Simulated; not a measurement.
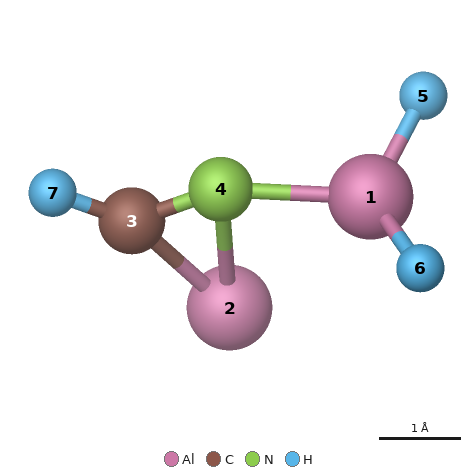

Orthographic view with a scale bar. The computed structure is the end point of a PBE-D4/def2-SVP optimisation. No frequency run is at hand to confirm it as a minimum.

Write Cartesian coordinates in Å in the frame of the picture: x to the right, y up, z towards the viewer, origin at the mean of the atomic positions.

```xyz
7
CH3Al2N
Al   1.33   0.17   0.22
Al  -0.43  -1.22  -1.39
C   -1.65  -0.13  -0.18
N   -0.54   0.26   0.28
H    1.99   1.43  -0.50
H    1.95  -0.72   1.38
H   -2.64   0.22   0.19
```

The run behind this (7 atoms in its input) took 40 s of wall time on 2 threads of Arm Neoverse V1. The host was shared, so the time is rough. The program was a development build.
